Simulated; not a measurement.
**Lattice dynamics of Tl2S (model cell, started as antifluorite)**

Task: relax Tl2S (model cell, started as antifluorite), then find its harmonic phonons.

Main program and level: unnamed code; DFT LDA, scalar-relativistic, plane waves, PAW.

The structure was built from a prototype and need not be the compound's stable phase.

### 1. Starting point

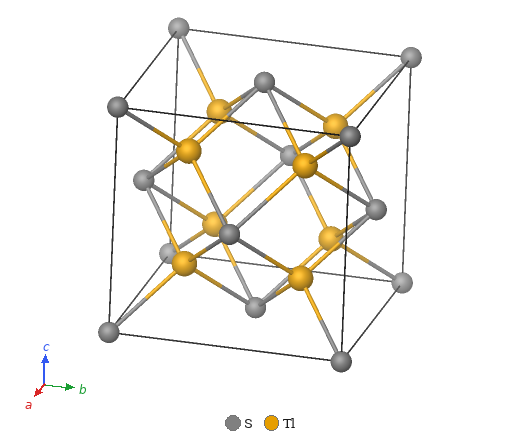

The cell as given, slightly off an axis (sulfur grey, thallium orange). This picture shows the conventional cell, with its axes. Some periodic images of atoms are drawn too.

Coordinates:

```cif
data_structure
_symmetry_space_group_name_H-M 'Fm-3m'
_symmetry_Int_Tables_number 225
_cell_length_a 7.4049
_cell_length_b 7.4049
_cell_length_c 7.4049
_cell_angle_alpha 90.000
_cell_angle_beta 90.000
_cell_angle_gamma 90.000
_cell_volume 406.02
loop_
_atom_site_label
_atom_site_type_symbol
_atom_site_symmetry_multiplicity
_atom_site_Wyckoff_symbol
_atom_site_fract_x
_atom_site_fract_y
_atom_site_fract_z
_atom_site_occupancy
S1 S 4 a 0.00000 0.00000 0.00000 1
Tl1 Tl 8 c 0.25000 0.75000 0.75000 1
```

### 2. Relaxation, smearing width 0.02 eV

Harmonic phonons are second derivatives at a point where the forces vanish, and they are wanted at zero stress, so atoms and cell are relaxed first.

input.yaml reads:

```yaml
crystal:
  lattice:
    - [0.0, 3.70243, 3.70243]
    - [3.70243, 0.0, 3.70243]
    - [3.70243, 3.70243, 0.0]
  atoms:
    - { symbol: S, position: [0.0, 0.0, 0.0] }
    - { symbol: Tl, position: [0.25, 0.25, 0.25] }
    - { symbol: Tl, position: [0.75, 0.75, 0.75] }
kpoints:
  mp_grid: { grid: [8, 8, 8] }
hamiltonian:
  xc: lda
scf:
  occupations: { method: gaussian, width: 0.02 }
output:
  forces: true
  stress: true
  eigenvalues: true
relax:
  adjacent_minimum: "off"
  f_tol: 0.005
  max_steps: 80
  cell: { stress_tol: 0.05 }
```

Launch:

```sh
$ dft run input.yaml --threads 4 --pin off --max-ram 7168MiB --backend cpu --events-out ev --progress --plain --runs-dir out
```

Numbers of over 12 decimals in the logs are rounded to 6 here.

Output:

```text
Engine: dft, x86_64-unknown-linux-gnu
Pseudopotentials: kind: paw
Pseudopotential: S, paw, valence charge 6, recommended cutoff 420 eV (normal), S.paw
Pseudopotential: Tl, paw, valence charge 13, recommended cutoff 420 eV (normal), Tl.paw
Functional definition: SPW92
  exchange = slater_x
  correlation = pw_c
Crystal: 3 atoms, lattice volume = 101.506 Å³
Basis set: ecut = 420 eV, 1989 PW (Γ)
Bands: 20, of which v1, the nominal top of the filled ones, is band 16 counted from 1 (15 counted from 0)
Symmetry: 48 space group operations
Space group: Fm-3m (ITA 225), of the structure as read, at distance tolerance 4.7e-5 Å
k-points: 29 of 512
Non-local potential: S, projectors of the file, l = 0: 2, l = 1: 2, l = 2: 2
Non-local potential: Tl, projectors of the file, l = 0: 2, l = 1: 2, l = 2: 2, l = 3: 1
PAW form: soft (Blöchl's): semilocal exchange-correlation on the pseudo side does not see the compensation charge
PAW frozen core: S, regenerated for the run's functional, and the local potential with it (the file was generated under x = pbe(κ = 0.804, μ = 0.219515), c = pbe(β = 0.066725))
PAW frozen core: Tl, regenerated for the run's functional, and the local potential with it (the file was generated under x = pbe(κ = 0.804, μ = 0.219515), c = pbe(β = 0.066725))
PAW one-centre angular grid: S, 110 points (default); XC on 64 Gauss nodes
PAW one-centre angular grid: Tl, 590 points (default); XC on 64 Gauss nodes
Initial density: superposition of atomic densities (neutral atoms: chi_scale 0, normalization atom), corrected by the library's trained network
Initial wavefunctions: pseudopotential atomic-orbital guess
Functional: x = slater, c = lda
SCF iter   1: F=—  HF=-23162.975080 eV  |F-HF|=—  |Δ(HF+E_count)|=         —  Δρ=6.71e-3  dr2=9.77e-2  ethr=1.77e-3  ⟨swp⟩=6.1  Hψ=2599  notcnv=0
preconditioner: auto → LDOS  [metal: Δε(μ)=0.008 eV  Ē_g=11.265 eV  σ=0.020 eV  W_gap=0.23  n_scr=14 (ndim 8)  ℏωp=20.8 eV  f_vac=0.087  D(μ)=2.54/eV (n_scr^D=14)  β→1.0]
SCF iter   2: F=—  HF=-23162.956856 eV  |F-HF|=—  |Δ(HF+E_count)|=   1.82e-2  Δρ=3.26e-3  dr2=1.80e-2  ethr=3.05e-4  ⟨swp⟩=2.9  Hψ=1373  notcnv=0
preconditioner: auto → none  [insulator: Δε(μ)=0.112 eV  Ē_g=11.374 eV  σ=0.020 eV  W_gap=1.00  n_scr=14 (ndim 8)  ℏωp=20.8 eV  f_vac=0.087  D(μ)=0.00/eV (n_scr^D=0)  ε∞_Penn≈4.4  β→0.5]
SCF iter   3: F=—  HF=-23162.960159 eV  |F-HF|=—  |Δ(HF+E_count)|=   3.30e-3  Δρ=3.91e-3  dr2=3.80e-2  ethr=5.62e-5  ⟨swp⟩=3.0  Hψ=1271  notcnv=0
SCF iter   4: F=—  HF=-23162.951174 eV  |F-HF|=—  |Δ(HF+E_count)|=   8.99e-3  Δρ=2.27e-4  dr2=3.01e-5  ethr=5.62e-5  ⟨swp⟩=2.5  Hψ=1015  notcnv=0
SCF iter   5: F=—  HF=-23162.951175 eV  |F-HF|=—  |Δ(HF+E_count)|=   1.17e-6  Δρ=4.79e-5  dr2=4.77e-6  ethr=9.39e-8  ⟨swp⟩=2.0  Hψ=1188  notcnv=0
SCF iter   6: F=-23162.951174 eV  HF=-23162.951174 eV  |F-HF|=4.33e-9  |Δ(HF+E_count)|=   5.87e-7  Δρ=6.86e-6  dr2=2.34e-8  ethr=3.13e-10  ⟨swp⟩=4.0  Hψ=2365  notcnv=0
SCF 1 converged in 6 iterations: F = -23162.951174 eV  dr2 = 2.34e-8
  greatest PAW one-centre occupation: 0.965 electrons in one spin orbital (limit 2), on the Tl atom at site 2 (counted from 0), in its partial waves of l = 2
relax step   1: F+E_penalty+E_count = -23162.95117444 eV  Δ(F+E_penalty+E_count) = +0.000e0 eV  max|allowed force component| = 1.850e-17 eV/Å  Δτ_max = 0.0000 Å  P = -3.690 GPa  Ω = 101.506 Å³  (6 SCF iters, dr2 threshold 1.00e-7 eV, accepted)
Crystal: 3 atoms, lattice volume = 91.062 Å³
Basis set: ecut = 420 eV, 1807 PW (Γ)
Initial density: handed on by an earlier stage of this run
Initial wavefunctions: those handed on with the density
iter 1 solved again at ethr=6.54e-5 eV; its pass at ethr=3.10e-3 eV (dr2=2.09e-2 eV) is discarded
SCF iter   1: F=—  HF=-23163.134067 eV  |F-HF|=—  |Δ(HF+E_count)|=         —  Δρ=3.21e-3  dr2=2.18e-2  ethr=6.54e-5  ⟨swp⟩=1.0  Hψ=3380  notcnv=0
preconditioner: auto → none  [insulator: Δε(μ)=0.131 eV  Ē_g=11.547 eV  σ=0.020 eV  W_gap=1.00  n_scr=14 (ndim 8)  ℏωp=22.0 eV  f_vac=0.062  D(μ)=0.00/eV (n_scr^D=0)  ε∞_Penn≈4.6]
SCF iter   2: F=—  HF=-23163.132320 eV  |F-HF|=—  |Δ(HF+E_count)|=   1.75e-3  Δρ=2.85e-3  dr2=1.50e-2  ethr=6.54e-5  ⟨swp⟩=2.8  Hψ=1206  notcnv=0
SCF iter   3: F=—  HF=-23163.128965 eV  |F-HF|=—  |Δ(HF+E_count)|=   3.36e-3  Δρ=6.79e-4  dr2=3.72e-4  ethr=4.68e-5  ⟨swp⟩=2.0  Hψ=787  notcnv=0
SCF iter   4: F=—  HF=-23163.128923 eV  |F-HF|=—  |Δ(HF+E_count)|=   4.20e-5  Δρ=1.14e-4  dr2=8.63e-6  ethr=1.16e-6  ⟨swp⟩=2.3  Hψ=934  notcnv=0
SCF iter   5: F=—  HF=-23163.128923 eV  |F-HF|=—  |Δ(HF+E_count)|=   4.36e-8  Δρ=2.30e-5  dr2=3.20e-7  ethr=2.70e-8  ⟨swp⟩=2.7  Hψ=1054  notcnv=0
SCF iter   6: F=-23163.128923 eV  HF=-23163.128923 eV  |F-HF|=3.12e-9  |Δ(HF+E_count)|=   1.01e-7  Δρ=1.43e-6  dr2=3.92e-9  ethr=9.37e-10  ⟨swp⟩=4.0  Hψ=1777  notcnv=0
SCF 2 converged in 6 iterations: F = -23163.128923 eV  dr2 = 3.92e-9
  greatest PAW one-centre occupation: 0.964 electrons in one spin orbital (limit 2), on the Tl atom at site 2 (counted from 0), in its partial waves of l = 2
relax step   2: F+E_penalty+E_count = -23163.12892292 eV  Δ(F+E_penalty+E_count) = -1.777e-1 eV  max|allowed force component| = 2.421e-16 eV/Å  Δτ_max = 0.0000 Å  P = -1.522 GPa  Ω = 91.062 Å³  energy of the carried Pulay correction = +1.373e-3 eV  (6 SCF iters, dr2 threshold 3.00e-7 eV, accepted)
Crystal: 3 atoms, lattice volume = 84.938 Å³
Basis set: ecut = 420 eV, 1639 PW (Γ)
iter 1 solved again at ethr=8.51e-6 eV; its pass at ethr=3.10e-3 eV (dr2=2.72e-3 eV) is discarded
SCF iter   1: F=—  HF=-23163.146510 eV  |F-HF|=—  |Δ(HF+E_count)|=         —  Δρ=1.52e-3  dr2=2.94e-3  ethr=8.51e-6  ⟨swp⟩=1.7  Hψ=3431  notcnv=0
preconditioner: auto → none  [insulator: Δε(μ)=0.070 eV  Ē_g=11.725 eV  σ=0.020 eV  W_gap=0.99  n_scr=14 (ndim 8)  ℏωp=22.8 eV  f_vac=0.053  D(μ)=0.07/eV (n_scr^D=0)  ε∞_Penn≈4.8]
SCF iter   2: F=—  HF=-23163.146112 eV  |F-HF|=—  |Δ(HF+E_count)|=   3.97e-4  Δρ=9.57e-4  dr2=1.19e-3  ethr=8.51e-6  ⟨swp⟩=2.0  Hψ=1092  notcnv=0
SCF iter   3: F=—  HF=-23163.145860 eV  |F-HF|=—  |Δ(HF+E_count)|=   2.52e-4  Δρ=3.70e-4  dr2=1.27e-4  ethr=3.72e-6  ⟨swp⟩=2.0  Hψ=782  notcnv=0
SCF iter   4: F=—  HF=-23163.145851 eV  |F-HF|=—  |Δ(HF+E_count)|=   8.60e-6  Δρ=1.11e-4  dr2=7.99e-6  ethr=3.98e-7  ⟨swp⟩=1.5  Hψ=598  notcnv=0
SCF iter   5: F=-23163.145852 eV  HF=-23163.145852 eV  |F-HF|=6.49e-8  |Δ(HF+E_count)|=   6.20e-7  Δρ=1.71e-5  dr2=1.49e-7  ethr=9.37e-10  ⟨swp⟩=3.0  Hψ=2460  notcnv=0
SCF 3 converged in 5 iterations: F = -23163.145852 eV  dr2 = 1.49e-7
relax step   3: F+E_penalty+E_count = -23163.14585210 eV  Δ(F+E_penalty+E_count) = -1.693e-2 eV  max|allowed force component| = 4.934e-17 eV/Å  Δτ_max = 0.0000 Å  P = +0.842 GPa  Ω = 84.938 Å³  energy of the carried Pulay correction = +2.250e-3 eV  (5 SCF iters, dr2 threshold 3.00e-7 eV, accepted)
[...]
relax step   4: F+E_penalty+E_count = -23163.15041472 eV  Δ(F+E_penalty+E_count) = -4.563e-3 eV  max|allowed force component| = 7.710e-17 eV/Å  Δτ_max = 0.0000 Å  P = -0.073 GPa  Ω = 87.023 Å³  energy of the carried Pulay correction = +1.945e-3 eV  (5 SCF iters, dr2 threshold 3.00e-7 eV, accepted)
[...]
relax step   5: F+E_penalty+E_count = -23163.15047914 eV  Δ(F+E_penalty+E_count) = -6.442e-5 eV  max|allowed force component| = 1.665e-16 eV/Å  Δτ_max = 0.0000 Å  P = -0.003 GPa  Ω = 86.853 Å³  energy of the carried Pulay correction = +1.969e-3 eV  (4 SCF iters, dr2 threshold 1.32e-8 eV, accepted)
Initial wavefunctions: pseudopotential atomic-orbital guess (no wavefunctions were taken with the density)
iter 1 solved again at ethr=3.84e-8 eV; its pass at ethr=3.10e-3 eV (dr2=1.23e-5 eV) is discarded
SCF iter   1: F=—  HF=-23163.148848 eV  |F-HF|=—  |Δ(HF+E_count)|=         —  Δρ=1.65e-4  dr2=3.75e-6  ethr=3.84e-8  ⟨swp⟩=3.0  Hψ=4407  notcnv=0
preconditioner: auto → none  [insulator: Δε(μ)=0.081 eV  Ē_g=11.674 eV  σ=0.020 eV  W_gap=1.00  n_scr=14 (ndim 8)  ℏωp=22.5 eV  f_vac=0.060  D(μ)=0.02/eV (n_scr^D=0)  ε∞_Penn≈4.7]
SCF iter   2: F=—  HF=-23163.148846 eV  |F-HF|=—  |Δ(HF+E_count)|=   2.66e-6  Δρ=7.93e-5  dr2=7.55e-7  ethr=1.17e-8  ⟨swp⟩=2.0  Hψ=870  notcnv=0
SCF iter   3: F=—  HF=-23163.148848 eV  |F-HF|=—  |Δ(HF+E_count)|=   1.95e-6  Δρ=1.95e-5  dr2=2.01e-7  ethr=2.36e-9  ⟨swp⟩=2.0  Hψ=729  notcnv=0
SCF iter   4: F=—  HF=-23163.148848 eV  |F-HF|=—  |Δ(HF+E_count)|=   1.17e-8  Δρ=7.28e-6  dr2=7.89e-8  ethr=6.29e-10  ⟨swp⟩=2.3  Hψ=1044  notcnv=0
SCF iter   5: F=—  HF=-23163.148848 eV  |F-HF|=—  |Δ(HF+E_count)|=   1.66e-8  Δρ=2.02e-6  dr2=3.51e-9  ethr=2.47e-10  ⟨swp⟩=1.9  Hψ=652  notcnv=0
SCF iter   6: F=-23163.148848 eV  HF=-23163.148848 eV  |F-HF|=2.55e-11  |Δ(HF+E_count)|=  4.04e-10  Δρ=2.18e-7  dr2=2.77e-11  ethr=1.00e-12  ⟨swp⟩=4.6  Hψ=3136  notcnv=0
SCF 6 converged in 6 iterations: F = -23163.148848 eV  dr2 = 2.77e-11
relax step   6: F+E_penalty+E_count = -23163.14884769 eV  Δ(F+E_penalty+E_count) = +1.631e-3 eV  max|allowed force component| = 8.635e-17 eV/Å  Δτ_max = 0.0000 Å  P = -0.014 GPa  Ω = 86.853 Å³  stress off target by 1.37e-2 GPa  SCF on the basis re-selected at this cell (its energy is not comparable with the rows above)  (6 SCF iters)
basis re-selected at this cell: Δ(F+E_penalty+E_count) = +1.631e-3 eV, ΔP = -0.011 GPa vs the last step (what re-selecting the basis moved, of the pressure what is left beyond the Pulay correction that the steps carried, after the strain that the cell walked since its last selection, with what the two solves' SCF thresholds leave and, on support functions, any second-order correction that the steps lacked; it is no m [...]
SCF converged after 6 iterations
Free energy (F): -23163.148848 eV
Harris-Foulkes:  -23163.148848 eV  (|F-HF|=2.55e-11)
Internal energy: -23163.148843 eV  (E = F + TS)
E sigma→0 (E₀):  -23163.148845 eV
Entropy (-TS):   -0.000005 eV (-0.002 meV/atom)
Fermi energy:    7.507009 eV
--- Per-component energies (eV) ---
  E_band       = -43.732482
  E_kinetic    = 771.067428
  E_local      = -2159.270727  (includes V_loc(G=0)·N_el)
  E_nonlocal   = 673.439187
  E_hartree    = 797.882401
  E_xc         = -554.467893
  E_vxc        = -374.023194  (∫ρ·V_xc dr)
  E_paw        = -20301.996970  (= ΣΔE_a)
  E_vpaw       = -550.710061  (= ΣTr[D̂ρ^β])
  E_aug_tail   = 0.000066  (compensation charges beyond the density's cutoff)
  E_ewald      = -2389.672411
  E_core_change = -0.129924  (= ΣΔE_core)
  E_smearing   = -0.000005  (= −TS)
  E_closure    = 0.000000  (closes the sum)
  Σ components = -23163.148848   (vs F -23163.148848, Δ=0.00e0)
--- Forces (eV/Å), atoms counted from 1 ---
  atom   1  S     -0.00000000    -0.00000000     0.00000000
  atom   2  Tl     0.00000000     0.00000000    -0.00000000
  atom   3  Tl    -0.00000000    -0.00000000     0.00000000
  max |Σ_I F_I| component: 2.78e-17 eV/Å
--- Stress (GPa, compression-positive) ---
       -0.013675      -0.000000      -0.000000
       -0.000000      -0.013675      -0.000000
       -0.000000      -0.000000      -0.013675
  P = ⅓ Tr σ = -0.0137 GPa (-0.137 kbar)
--- Band table (eV; the first three rows and the last of 29) ---
  k-point 0: bands = [... 12 lower, 4.8389, 5.3239, 5.3239, 5.3239, 8.4415, 8.4415, 8.4415, 13.1640]
  k-point 1: bands = [... 12 lower, 4.2565, 5.2280, 5.2280, 5.5006, 8.6475, 8.6475, 9.2189, 12.6094]
  k-point 2: bands = [... 12 lower, 3.1856, 5.0344, 5.0344, 6.2000, 9.0705, 9.0705, 10.2008, 12.2417]
  k-point 28: bands = [... 12 lower, 1.0807, 3.6259, 6.5183, 6.5183, 8.2594, 8.9713, 11.8732, 11.8732]
--- Relaxed structure (5 steps of the walk, 5 accepted, 1 SCFs on fresh bases) ---
  F+E_penalty+E_count = -23163.14884769 eV   max|allowed force component| = 8.635e-17 eV/Å   (the final SCF, on the basis selected at the relaxed cell)
  cell:  # Å, volume = 86.8533 Å³
    - [0, 3.514947, 3.514947]
    - [3.514947, 0, 3.514947]
    - [3.514947, 3.514947, 0]
  atoms:
    - { symbol: S, position: [0, 0, 0] }
    - { symbol: Tl, position: [0.25, 0.25, 0.25] }
    - { symbol: Tl, position: [0.75, 0.75, 0.75] }
```

Run time: 9.7 s. Hardware: 4 threads of AMD EPYC 7R43, shared host; peak memory 0.44 GiB; 29 s of CPU time.

The steps of the relaxation:

```tsv
step	energy less that of the first step (eV)	largest force component (eV/Å)	pressure (GPa)	volume (Å³)
1	0.0000	0.0000	-3.69	101.51
2	-0.1777	0.0000	-1.52	91.06
3	-0.1947	0.0000	0.84	84.94
4	-0.1992	0.0000	-0.07	87.02
5	-0.1993	0.0000	0.00	86.85
6*	-0.1977	0.0000	-0.01	86.85
```

Relaxation steps marked * repeat the geometry before them on a plane-wave basis chosen anew for their cell, so energy and pressure can jump there.

Forces are held to the 48 operations that the run works with; a distortion that breaks them can't arise in this run.

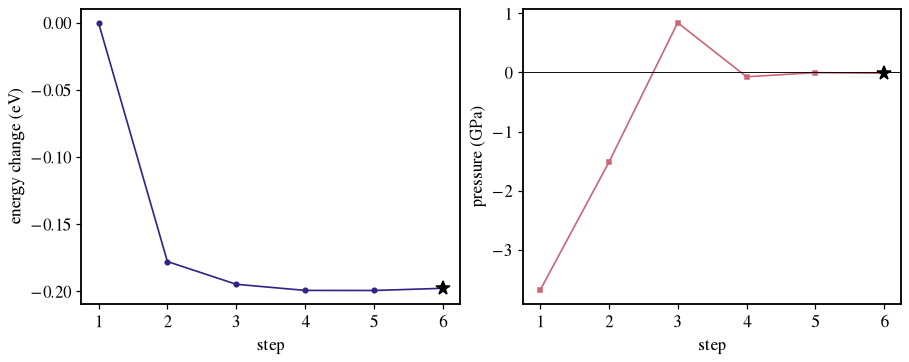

Energy and pressure along the relaxation. Stars mark steps on a basis chosen anew.

```tsv
conventional cell, symmetrised	before	after	change
a (Å)	7.405	7.030	-5.1 %
b (Å)	7.405	7.030	-5.1 %
c (Å)	7.405	7.030	-5.1 %
volume (Å³/atom)	33.84	28.95	-14.4 %
```

The relaxed structure:

```xyz
3
Lattice="0.0000 3.5149 3.5149 3.5149 0.0000 3.5149 3.5149 3.5149 0.0000" Properties=species:S:1:pos:R:3 pbc="T T T"
S     0.0000    0.0000    0.0000
Tl    1.7575    1.7575    1.7575
Tl    5.2724    5.2724    5.2724
```

Numbers from this step:

```yaml
pressure: -0.01367 GPa
volume_per_atom: 28.95 Å³
gap_on_the_k_mesh: 0.08151 eV
direct_gap_on_mesh: 0.2371 eV
```

In this step the volume went from 33.84 to 28.95 Å³/atom.

### 3. Relaxation, smearing width 0.01 eV

The relaxation is repeated from its end, on the mesh and smearing that suit the cell and gap now reached.

input.yaml, the sections that differ from step 2:

```yaml
crystal:
  lattice:
    - [0.0, 3.5149474524, 3.5149474524]
    - [3.5149474524, 0.0, 3.5149474524]
    - [3.5149474524, 3.5149474524, 0.0]
  atoms:
    - { symbol: S, position: [0.0, 0.0, 0.0] }
    - { symbol: Tl, position: [0.25, 0.25, 0.25] }
    - { symbol: Tl, position: [0.75, 0.75, 0.75] }
scf:
  occupations: { method: gaussian, width: 0.01 }
output:
  forces: true
  stress: true
  eigenvalues: true
  write_density: true
  write_potential: true
  elf: true
  volumetric_format: npy
# kpoints, hamiltonian, relax: as in step 2
```

Output:

```text
[...]
Crystal: 3 atoms, lattice volume = 86.853 Å³
Basis set: ecut = 420 eV, 1687 PW (Γ)
Bands: 20, of which v1, the nominal top of the filled ones, is band 16 counted from 1 (15 counted from 0)
Symmetry: 48 space group operations
[...]
k-points: 29 of 512
[...]
--- Relaxed structure (1 steps of the walk, 1 accepted, 1 SCFs on fresh bases) ---
[...]
cell:  # Å, volume = 86.8533 Å³
    - [0.0, 3.5149474524, 3.5149474524]
    - [3.5149474524, 0.0, 3.5149474524]
    - [3.5149474524, 3.5149474524, 0.0]
  atoms:
    - { symbol: S, position: [0.0, 0.0, 0.0] }
    - { symbol: Tl, position: [0.25, 0.25, 0.25] }
    - { symbol: Tl, position: [0.75, 0.75, 0.75] }
[key lines of the parts left out:]
SCF converged after 4 iterations
Free energy (F): -23163.148847 eV
Fermi energy:    7.508802 eV
P = ⅓ Tr σ = -0.0136 GPa (-0.136 kbar)
```

Run time: 4.1 s. Hardware: 4 threads; peak memory 0.42 GiB; 11 s of CPU time.

Little changed from the start: no atom moved by 0.005 Å and no cell edge by 0.1 %.

Numbers from this step:

```
pressure : -0.01361 GPa
```

In this step the volume went from 28.95 to 28.95 Å³/atom.

### 4. Relaxing to small forces for the phonons

Phonons need a cell at rest on their own settings, so the relaxation is repeated with tight tolerances on forces and stress, using the mesh and the filling of the phonon run that follows.

input.yaml, the sections that differ from step 3:

```yaml
output:
  forces: true
  stress: true
  eigenvalues: true
relax:
  adjacent_minimum: "off"
  f_tol: 0.001
  max_steps: 60
  cell: { stress_tol: 0.01 }
# crystal, kpoints, hamiltonian, scf: as in step 3
```

Output:

```text
[...]
Crystal: 3 atoms, lattice volume = 86.853 Å³
Basis set: ecut = 420 eV, 1687 PW (Γ)
Bands: 20, of which v1, the nominal top of the filled ones, is band 16 counted from 1 (15 counted from 0)
Symmetry: 48 space group operations
[...]
k-points: 29 of 512
[...]
k-point 28: bands = [... 12 lower, 1.0841, 3.6286, 6.5231, 6.5231, 8.2640, 8.9758, 11.8788, 11.8788]
--- Relaxed structure (2 steps of the walk, 2 accepted, 1 SCFs on fresh bases) ---
[...]
cell:  # Å, volume = 86.8213 Å³
    - [0, 3.514515, 3.514515]
    - [3.514515, 0, 3.514515]
    - [3.514515, 3.514515, 0]
  atoms:
    - { symbol: S, position: [0, 0, 0] }
    - { symbol: Tl, position: [0.25, 0.25, 0.25] }
    - { symbol: Tl, position: [0.75, 0.75, 0.75] }
[key lines of the parts left out:]
SCF converged after 5 iterations
Free energy (F): -23163.148854 eV
Fermi energy:    7.514179 eV
P = ⅓ Tr σ = -0.0004 GPa (-0.004 kbar)
```

It took 5.1 s on 4 threads; peak memory 0.41 GiB; 15 s of CPU time.

Little changed from the start: no atom moved by 0.005 Å and no cell edge by 0.1 %.

This step gave:

```yaml
pressure: -3.78e-4 GPa
gap_on_the_k_mesh: 0.08124 eV
volume_per_atom: 28.94 Å³
direct_gap_on_mesh: 0.2383 eV
```

The forces vanish by symmetry and the pressure is 0.000 GPa, within the tolerances set. The cell now holds 28.94 Å³/atom.

(Part 1 of 2 ends here.)

[Logs are printed without paths, hosts, clocks, repeated set-up lines and the standing remarks that a program may print on its own settings, such as how far it seeks lower states.]

[Hosts, paths, dates, database ids (printed as entryN), source tags and the programs' standing remarks are cut or masked in the printed files.]
